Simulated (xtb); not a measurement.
# GFN2-xTB run of CH3N2OSi (SMILES N#C[SiH]([NH])O)

What is the vertical doublet–quartet gap of CH3N2OSi at GFN2-xTB? 

The calculation is run with xtb 6.7.1.

7 further runs of the same task are left out: 1 that didn't finish, 6 set aside as unsound or not needed.

## Step 1: The structure to begin with

The species is CH3N2OSi (8 atoms), meant as a doublet with charge 0. SMILES: `N#C[SiH]([NH])O`. The coordinates come from a GFN2-xTB relaxation. This is one conformer, not always the lowest.

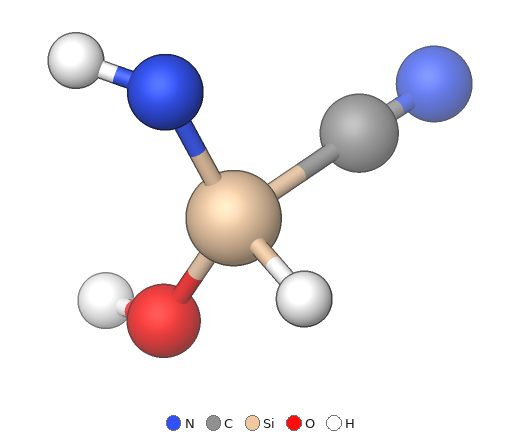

The structure, seen from a chosen angle (nitrogen blue, carbon grey, silicon light orange, oxygen red, hydrogen white).

## Step 2: Energy and gradient at GFN2-xTB

File input.inp:

```
$chrg 0
$spin 1
$end
```

File input.xyz:

```xyz
8
start
N      1.174180    -1.740930     1.750500
C      0.703640    -0.905060     1.134490
Si    -0.120700     0.475380     0.112390
N      1.074950     0.712190    -1.022620
O     -1.648770     0.013650    -0.196260
H     -0.309480     1.577110     1.039680
H      1.029210     0.540650    -2.012820
H     -1.903030    -0.672980    -0.805350
```

The run is started by

```bash
$ xtb input.xyz --json --input input.inp --gfn2 --grad | tee run.log
```

Log:

```text
* xtb version 6.7.1
[...]
          :  # basis functions                  29          :
[...]
          :  # electrons                        27          :
[...]
          :  Hamiltonian                  GFN2-xTB          :
[...]
          :  net charge                          0          :
          :  unpaired electrons                  1          :
[...]
   *** convergence criteria satisfied after 17 iterations ***
[...]
         ::                     SUMMARY                     ::
         :::::::::::::::::::::::::::::::::::::::::::::::::::::
         :: total energy             -15.228592883773 Eh    ::
         :: gradient norm              0.000306243587 Eh/a0 ::
         :: HOMO-LUMO gap              4.033966148132 eV    ::
         ::.................................................::
         :: SCC energy               -15.431296014090 Eh    ::
         :: -> isotropic ES            0.049688281025 Eh    ::
         :: -> anisotropic ES          0.003630952771 Eh    ::
         :: -> anisotropic XC          0.019305943154 Eh    ::
         :: -> dispersion             -0.004385173065 Eh    ::
         :: repulsion energy           0.202703130317 Eh    ::
         :: add. restraining           0.000000000000 Eh    ::
         :: total charge               0.000000000000 e     ::
         :::::::::::::::::::::::::::::::::::::::::::::::::::::
[...]
        14        1.0948           -0.3971246             -10.8063 (HOMO)
        15                         -0.2488791              -6.7723 (LUMO)
[...]
     #   Z          covCN         q      C6AA      α(0)
     1   7 N        0.911    -0.160    24.467     7.154
     2   6 C        1.784     0.030    30.447     8.919
     3  14 Si       3.389     0.522   107.322    20.453
     4   7 N        1.682    -0.368    30.250     8.125
     5   8 O        1.576    -0.465    22.209     6.359
     6   1 H        0.921    -0.026     3.549     2.946
     7   1 H        0.861     0.167     1.291     1.780
     8   1 H        0.808     0.300     0.721     1.334
[...]
molecular dipole:
                 x           y           z       tot (Debye)
 q only:       -0.469       0.151      -0.614
   full:       -0.967       0.144      -0.875       3.335
molecular quadrupole (traceless):
[...]
          | TOTAL ENERGY              -15.228592883773 Eh   |
          | GRADIENT NORM               0.000306243587 Eh/α |
          | HOMO-LUMO GAP               4.033966148132 eV   |
           -------------------------------------------------
[...]
```

Standard error:

```text
normal termination of xtb
```

Run time: 0.025 s. Hardware: 1 thread of Intel Xeon 6975P-C (Granite Rapids), shared host.

## Step 3: The quartet: the energy at GFN2-xTB

File xtb.inp:

```
$chrg 0
$spin 3
$end
```

File geo.gen:

```
8 C
 N C Si O H
   1  1      1.17418000     -1.74093000      1.75050000
   2  2      0.70364000     -0.90506000      1.13449000
   3  3     -0.12070000      0.47538000      0.11239000
   4  1      1.07495000      0.71219000     -1.02262000
   5  4     -1.64877000      0.01365000     -0.19626000
   6  5     -0.30948000      1.57711000      1.03968000
   7  5      1.02921000      0.54065000     -2.01282000
   8  5     -1.90303000     -0.67298000     -0.80535000
```

The run is started by

```bash
$ xtb geo.gen --cma --gfn 2 --input xtb.inp -P 1 > out.txt
```

Log:

```text
* xtb version 6.7.1
[...]
          :  # basis functions                  29          :
[...]
          :  # electrons                        27          :
[...]
          :  Hamiltonian                  GFN2-xTB          :
[...]
          :  net charge                          0          :
          :  unpaired electrons                  3          :
[...]
   *** convergence criteria satisfied after 22 iterations ***
[...]
         ::                     SUMMARY                     ::
         :::::::::::::::::::::::::::::::::::::::::::::::::::::
         :: total energy             -15.039199983230 Eh    ::
         :: gradient norm              0.191253298662 Eh/a0 ::
         :: HOMO-LUMO gap              0.226885355839 eV    ::
         ::.................................................::
         :: SCC energy               -15.241903113547 Eh    ::
         :: -> isotropic ES            0.045612915271 Eh    ::
         :: -> anisotropic ES          0.002553639232 Eh    ::
         :: -> anisotropic XC          0.010291984835 Eh    ::
         :: -> dispersion             -0.004312716370 Eh    ::
         :: repulsion energy           0.202703130317 Eh    ::
         :: add. restraining           0.000000000000 Eh    ::
         :: total charge              -0.000000000000 e     ::
         :::::::::::::::::::::::::::::::::::::::::::::::::::::
[...]
        15        0.9877           -0.2158929              -5.8747 (HOMO)
        16        0.0123           -0.2075550              -5.6479 (LUMO)
[...]
     #   Z          covCN         q      C6AA      α(0)
     1   7 N        0.911    -0.191    25.137     7.251
     2   6 C        1.784    -0.017    31.682     9.098
     3  14 Si       3.389     0.474   108.621    20.577
     4   7 N        1.682    -0.300    28.447     7.880
     5   8 O        1.576    -0.453    21.949     6.322
     6   1 H        0.921     0.012     2.865     2.647
     7   1 H        0.861     0.173     1.256     1.755
     8   1 H        0.808     0.302     0.716     1.329
[...]
molecular dipole:
                 x           y           z       tot (Debye)
 q only:       -1.137      -0.017       0.210
   full:       -1.785       0.158       0.486       4.719
molecular quadrupole (traceless):
[...]
          | TOTAL ENERGY              -15.039199983230 Eh   |
          | GRADIENT NORM               0.191253298662 Eh/α |
          | HOMO-LUMO GAP               0.226885355839 eV   |
           -------------------------------------------------
[...]
```

Standard error:

```text
normal termination of xtb
```

Wall time 0.029 s (1 thread of Intel Xeon 6975P-C (Granite Rapids), shared host).

## Step 4: Results

At GFN2-xTB:

```
                                        quantity          value
                           doublet: total energy   -15.22859 Eh
                          doublet: dipole moment         3.33 D
            doublet: HOMO energy (partly filled)      -10.81 eV
                            doublet: LUMO energy       -6.77 eV
                      doublet: dispersion energy  -11.51 kJ/mol
               doublet: largest force on an atom     0.009 eV/Å
         doublet: mean polarisability (D4 model)     57.1 bohr³
                           quartet: total energy   -15.03920 Eh
                          quartet: dipole moment         4.72 D
            quartet: HOMO energy (partly filled)       -5.87 eV
                            quartet: LUMO energy       -5.65 eV
                      quartet: dispersion energy  -11.32 kJ/mol
         quartet: mean polarisability (D4 model)     56.9 bohr³
vertical energy of the quartet above the doublet       5.154 eV
```

The method runs without spin polarisation, so open shells lack the exchange term that lowers high spin: such gaps come out too high and can have the wrong sign. At this shape the quartet lies 5.15 eV (497 kJ/mol) above the doublet. Mulliken charges (doublet) run from -0.47 on O5 to +0.52 on Si3.
